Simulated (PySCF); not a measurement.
C$_{4}$H$_{9}$ClSi: NMR shielding calculation

System: C$_{4}$H$_{9}$ClSi.
Method: GIAO WP04/pcSseg-1 NMR shielding, non-relativistic, gas phase (PySCF 2.14.0).

The geometry comes from this level: PBE0-D3(BJ)/def2-SVP. Figures and captions count atoms from 1; the log counts them from 0 in places.

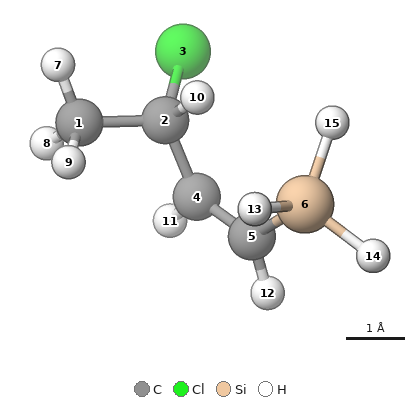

Figure 1. The structure as given in the input (ball-and-stick view, seen at a tilt; atoms are numbered from 1 in the order of the input). Bond lengths as drawn: C–C 1.34 to 1.52 Å, C–Cl 1.81 Å, C–H 1.10 Å, C–Si 1.88 Å and H–Si 1.49 to 1.50 Å.

**Summary**

| quantity | value |
| --- | --- |
| outcome | converged |
| total energy | −919.068744 hartree |
| HOMO | −8.92 eV |
| LUMO | −3.00 eV |
| dipole moment | 1.98 D |
| isotropic shielding, C | 11.6 to 145.1 ppm |
| isotropic shielding, Cl | 704.5 ppm |
| isotropic shielding, Si | 415.3 ppm |
| isotropic shielding, H | 25.3 to 30.3 ppm |
| hardware | 1 CPU thread, shared host |
| wall time | 42 s |
| peak memory | 1 GiB |

**The input**
```
{"job": {"xc": "WP04", "basis": "pcSseg-1", "kind": "nmr", "pop": false}, "charge": 0, "multiplicity": 1}
C     -2.030104     0.780468    -0.107826
C     -0.909739    -0.112764    -0.601218
Cl    -1.564537    -1.273781    -1.828194
C     -0.270073    -0.903651     0.491962
C      1.018012    -0.822045     0.854614
Si     2.335025     0.244322     0.045799
H     -2.500954     1.311852    -0.946667
H     -2.801861     0.187144     0.404698
H     -1.628489     1.520738     0.601843
H     -0.158838     0.479162    -1.144923
H     -0.954513    -1.576512     1.025572
H      1.332801    -1.444375     1.701455
H      2.157621     1.691016     0.391490
H      3.675772    -0.195747     0.534019
H      2.295463     0.122166    -1.444535
```

The first line tells a small driver script what to run in PySCF; the rest is the geometry in Å.

Launch command:
```bash
OMP_NUM_THREADS=1 python <driver script> task.json out
```

**What the program printed**
```
coarse grid: 13176 points
cycle   1  E = -918.9373054655  dE =  2.101e-01  |g| = 5.982e-01  |ddm| = 3.451e+00
cycle   2  E = -918.9180436804  dE =  1.926e-02  |g| = 6.415e-01  |ddm| = 1.102e+00
cycle   3  E = -919.0199794095  dE = -1.019e-01  |g| = 1.013e-01  |ddm| = 6.074e-01
cycle   4  E = -919.0218700113  dE = -1.891e-03  |g| = 5.375e-02  |ddm| = 1.209e-01
cycle   5  E = -919.0225888297  dE = -7.188e-04  |g| = 1.508e-02  |ddm| = 5.389e-02
cycle   6  E = -919.0226441209  dE = -5.529e-05  |g| = 2.938e-03  |ddm| = 1.588e-02
cycle   7  E = -919.0226460886  dE = -1.968e-06  |g| = 6.489e-04  |ddm| = 3.366e-03
final grid: 116856 points
cycle   8  E = -919.0687330284  dE = -3.454e-05  |g| = 6.505e-03  |ddm| = 2.449e-02
cycle   9  E = -919.0687233669  dE =  9.662e-06  |g| = 8.773e-03  |ddm| = 1.238e-02
cycle  10  E = -919.0687435009  dE = -2.013e-05  |g| = 1.330e-03  |ddm| = 8.417e-03
cycle  11  E = -919.0687438802  dE = -3.793e-07  |g| = 4.790e-04  |ddm| = 1.534e-03
cycle  12  E = -919.0687439327  dE = -5.252e-08  |g| = 1.553e-04  |ddm| = 4.382e-04
cycle  13  E = -919.0687439385  dE = -5.801e-09  |g| = 4.307e-05  |ddm| = 1.601e-04
cycle  14  E = -919.0687439389  dE = -4.425e-10  |g| = 6.797e-06  |ddm| = 3.853e-05
```

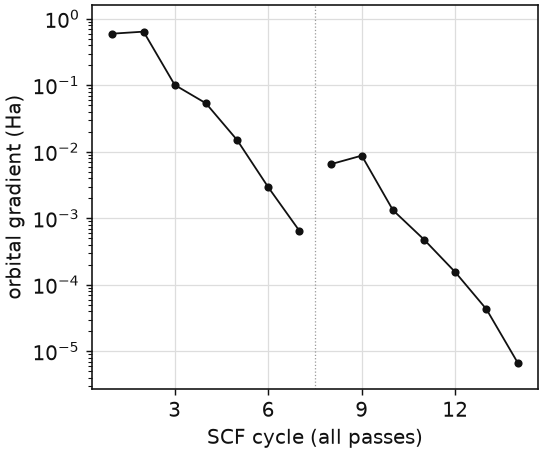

Figure 2. Convergence of the self-consistent field: orbital gradient against the SCF cycle. The dotted line marks the change from a coarse to the final integration grid. The first 7 cycles use a coarse grid, the final grid takes over at cycle 8, and the field converges after 14 cycles in all.

```
converged SCF energy = -919.0687439389

GIAO shielding tensors (ppm)
atom      isotropic    diamagn.    paramagn.     s11        s22        s33       span
  0 C      145.050     247.983    -102.933    125.928    140.805    168.419     42.491
  1 C      105.741     247.997    -142.255     80.437    100.649    136.138     55.701
  2 Cl     704.473    1151.135    -446.662    475.534    576.169   1061.716    586.182
  3 C       11.615     257.268    -245.653   -116.167     26.120    124.892    241.059
  4 C       47.803     260.374    -212.571    -60.189     46.090    157.509    217.698
  5 Si     415.252     881.501    -466.249    397.234    407.069    441.453     44.219
  6 H       29.887      28.755       1.133     26.268     28.004     35.389      9.120
  7 H       30.038      29.546       0.492     26.980     28.497     34.637      7.656
  8 H       30.299      31.059      -0.759     26.096     28.347     36.456     10.360
  9 H       27.416      33.933      -6.517     24.102     25.177     32.969      8.867
 10 H       25.343      32.345      -7.002     22.767     24.298     28.963      6.196
 11 H       26.136      30.464      -4.328     24.482     25.335     28.590      4.109
 12 H       27.993      30.103      -2.110     24.858     26.815     32.306      7.448
 13 H       28.171      28.413      -0.242     25.154     26.237     33.122      7.968
 14 H       27.798      30.007      -2.209     24.368     27.832     31.193      6.825
```

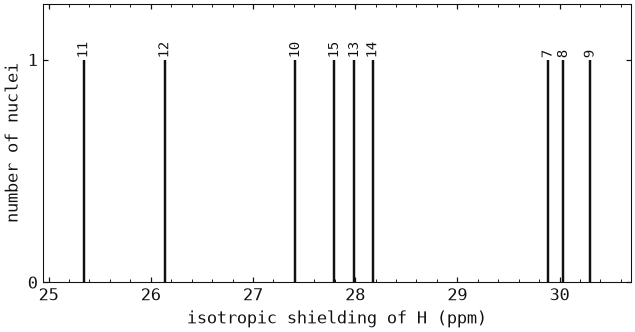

Figure 3. Isotropic shieldings of the hydrogen nuclei in this fixed geometry, labelled by atom number; shielding grows to the right, so chemical shift grows to the left. The least shielded is H11 (25.3 ppm), the most shielded H9 (30.3 ppm).

Hardware: one thread of Intel Xeon at 2.5 GHz. The machine was shared with other jobs.
